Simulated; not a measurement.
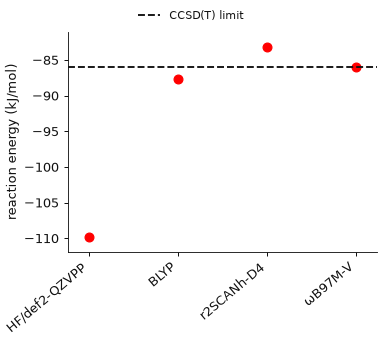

Electronic reaction energy of C₂H₈N₂Si (NC1NC[SiH2]1) + H₂ ([H][H]) → C₂H₇NSi (C1NC[SiH2]1) + NH₃ (N) (SMILES in brackets) at several levels (functionals in def2-TZVPP unless a basis is named), isolated molecules at PBE0-D4 triple-zeta geometries, minima by their frequencies, no zero-point or thermal terms. The line is frozen-core CCSD(T) at the basis limit (MP2 extrapolated from triple and quadruple zeta, plus CCSD(T) less MP2 in a smaller set). No dispersion term is added to BLYP.

Question: What range do the values span, the line included?

Answer: From −109.8 kJ/mol (HF/def2-QZVPP) to −83.2 kJ/mol (r2SCANh-D4).

Question: Give the values.

Answer:
| level | kJ/mol | less CCSD(T) limit |
| --- | --- | --- |
| HF/def2-QZVPP | −109.8 | −23.9 |
| BLYP | −87.7 | −1.7 |
| r2SCANh-D4 | −83.2 | 2.7 |
| ωB97M-V | −86.0 | −0.1 |
| CCSD(T) limit | −85.9 | 0.0 |
